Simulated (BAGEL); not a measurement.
# BNH2BrF (SMILES NB(F)Br) at HF/STO-3G (density fitting with qzvpp-jkfit)

Aim: the vertical ionisation energy of BNH2BrF at HF/STO-3G (density fitting with qzvpp-jkfit), from 2 runs. 

The calculation is run with BAGEL 1.2.2.

4 further runs of the same task are left out: 3 that didn't finish, 1 set aside as unsound or not needed.

## (1) The structure to begin with

BNH2BrF: 6 atoms, total charge 0, spin state singlet. As SMILES, `NB(F)Br`. Geometry: relaxed at PBE0-D4/def2-TZVP.

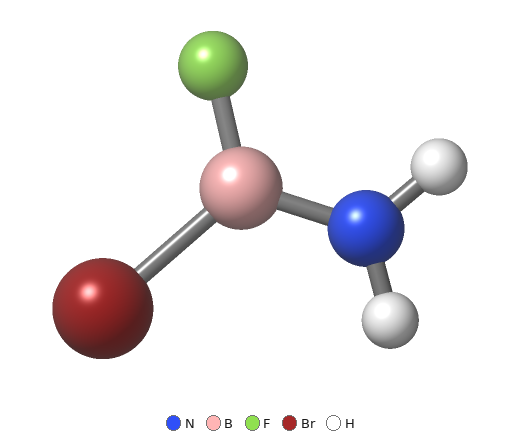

The structure, seen from a chosen angle (nitrogen blue, boron pink, fluorine green, bromine red, hydrogen white).

## (2) A single-point energy at HF/STO-3G (density fitting with qzvpp-jkfit)

The input, input.json:

```json
{ "bagel" : [

{
  "title" : "molecule",
  "basis" : "sto-3g",
  "df_basis" : "qzvpp-jkfit",
  "angstrom" : "true",
  "geometry" : [
    { "atom" : "N", "xyz" : [    0.051400,    0.776500,    0.110600 ] },
    { "atom" : "B", "xyz" : [    0.041900,   -0.607000,    0.035200 ] },
    { "atom" : "F", "xyz" : [    0.559500,   -1.347200,    1.006100 ] },
    { "atom" : "Br", "xyz" : [   -0.726000,   -1.512100,   -1.487700 ] },
    { "atom" : "H", "xyz" : [   -0.332500,    1.362900,   -0.607500 ] },
    { "atom" : "H", "xyz" : [    0.447700,    1.262900,    0.897000 ] }
  ]
},
{
  "title" : "hf"
},
{
  "title" : "print",
  "file" : "orbitals.molden",
  "orbitals" : "true"
}

]}
```

Command:

```sh
$ BAGEL_NUM_THREADS=1 BAGEL input.json > input.out
```

The program printed:

```text
* using 1 threads per process

  ===============================================================
  ===============================================================

  *** Geometry ***

  { "atom" : "N", "xyz" : [      0.097132,      1.467372,      0.209004 ] },
  { "atom" : "B", "xyz" : [      0.079180,     -1.147064,      0.066518 ] },
  { "atom" : "F", "xyz" : [      1.057302,     -2.545839,      1.901253 ] },
  { "atom" : "Br", "xyz" : [     -1.371941,     -2.857455,     -2.811346 ] },
  { "atom" : "H", "xyz" : [     -0.628334,      2.575508,     -1.148009 ] },
  { "atom" : "H", "xyz" : [      0.846030,      2.386535,      1.695084 ] },

  Number of auxiliary basis functions:      531

  Since a DF basis is specified, we compute 2- and 3-index integrals:
    o Being stored without compression. Storage requirement is 0.005 GB

  Number of basis functions:       35
  Number of electrons      :       58

    * METHOD: MOLECULE                             0.24

  *** RHF ***

  === Nuclear Repulsion ===
   221.8696990920

      * DIIS with orbital gradients will be used.

  === RHF iteration (sto-3g) ===
      0      -2722.05082216          0.01342221           0.04
      1      -2722.12360758          0.00354456           0.03
      2      -2722.12828827          0.00065782           0.03
      3      -2722.12857406          0.00007752           0.03
      4      -2722.12857866          0.00002293           0.03
      5      -2722.12857908          0.00000592           0.03
      6      -2722.12857911          0.00000143           0.03
      7      -2722.12857911          0.00000037           0.03
      8      -2722.12857911          0.00000009           0.03
      9      -2722.12857911          0.00000003           0.03
     10      -2722.12857911          0.00000001           0.03
    * SCF iteration converged.

    * Permanent dipole moment:
           (   -0.194794,    -1.022589,    -0.419030) a.u.

    * METHOD: HF                                   0.49

    * METHOD: PRINT                                0.00

  ===============================================================
```

Run time: 0.89 s. Hardware: 1 thread of Intel Xeon 6975P-C (Granite Rapids), shared host.

## (3) The doublet cation, same level

The input, hf.json:

```json
{ "bagel": [

{
  "title": "molecule",
  "basis": "sto-3g",
  "df_basis": "qzvpp-jkfit",
  "angstrom": true,
  "geometry": [
    { "atom": "N", "xyz": [       0.051400,       0.776500,       0.110600 ] },
    { "atom": "B", "xyz": [       0.041900,      -0.607000,       0.035200 ] },
    { "atom": "F", "xyz": [       0.559500,      -1.347200,       1.006100 ] },
    { "atom": "Br", "xyz": [      -0.726000,      -1.512100,      -1.487700 ] },
    { "atom": "H", "xyz": [      -0.332500,       1.362900,      -0.607500 ] },
    { "atom": "H", "xyz": [       0.447700,       1.262900,       0.897000 ] }
  ]
},

{
  "title": "uhf",
  "charge": 1,
  "nopen": 1
},

{
  "title": "print",
  "file": "orbitals.molden",
  "orbitals": true
}

]}
```

Command:

```sh
$ BAGEL_NUM_THREADS=1 BAGEL hf.json > hf.out
```

The program printed:

```text
* using 1 threads per process

  ===============================================================
  ===============================================================

  *** Geometry ***

  { "atom" : "N", "xyz" : [      0.097132,      1.467372,      0.209004 ] },
  { "atom" : "B", "xyz" : [      0.079180,     -1.147064,      0.066518 ] },
  { "atom" : "F", "xyz" : [      1.057302,     -2.545839,      1.901253 ] },
  { "atom" : "Br", "xyz" : [     -1.371941,     -2.857455,     -2.811346 ] },
  { "atom" : "H", "xyz" : [     -0.628334,      2.575508,     -1.148009 ] },
  { "atom" : "H", "xyz" : [      0.846030,      2.386535,      1.695084 ] },

  Number of auxiliary basis functions:      531

  Since a DF basis is specified, we compute 2- and 3-index integrals:
    o Being stored without compression. Storage requirement is 0.005 GB

  Number of basis functions:       35
  Number of electrons      :       58

    * METHOD: MOLECULE                             0.23

  *** Open-shell HF ***

  === Nuclear Repulsion ===
   221.8696990920

      * DIIS with orbital gradients will be used.

  === UHF iteration (sto-3g) ===
      0      -2721.66114872          0.03743550           0.06
      1      -2721.80253424          0.01730022           0.05
      2      -2721.82926573          0.00716649           0.05
      3      -2721.83462810          0.00064233           0.04
      4      -2721.83521286          0.00014441           0.05
      5      -2721.83530110          0.00005261           0.05
      6      -2721.83531446          0.00001627           0.05
      7      -2721.83531776          0.00000881           0.04
      8      -2721.83531873          0.00000605           0.04
      9      -2721.83531909          0.00000409           0.05
     10      -2721.83531913          0.00000302           0.05
     11      -2721.83531916          0.00000217           0.05
     12      -2721.83531919          0.00000155           0.05
     13      -2721.83531920          0.00000076           0.05
     14      -2721.83531922          0.00000043           0.05
     15      -2721.83531923          0.00000013           0.05
     16      -2721.83531923          0.00000007           0.05
     17      -2721.83531923          0.00000002           0.05
     18      -2721.83531923          0.00000001           0.05
    * SCF iteration converged.

    * S^2 (UHF) is 0.7879

    * Permanent dipole moment:
           (   -0.591084,    -3.101452,    -1.271387) a.u.

    * METHOD: UHF                                  1.03

    * METHOD: PRINT                                0.00

  ===============================================================
```

Wall time 1.4 s (1 thread of Intel Xeon 6975P-C (Granite Rapids), shared host).

## (4) Outcome

Level: HF/STO-3G (density fitting with qzvpp-jkfit).

| quantity | value |
| --- | --- |
| singlet BNH2BrF: total energy | -2722.12858 Eh |
| singlet BNH2BrF: dipole moment | 2.85 D |
| singlet BNH2BrF: HOMO energy | -8.42 eV |
| singlet BNH2BrF: LUMO energy | 9.06 eV |
| singlet BNH2BrF: HOMO–LUMO gap | 17.48 eV |
| doublet cation: total energy | -2721.83532 Eh |
| doublet cation: ⟨S²⟩ | 0.788 |
| vertical ionisation energy (to the doublet cation) | 7.980 eV |

In words: Removing an electron at fixed nuclei costs 7.98 eV (184 kcal/mol). −ε(HOMO) before ionisation, 8.42 eV, is 0.44 eV above this ionisation energy. In a minimal basis such a difference can be off by several eV, whatever the method.
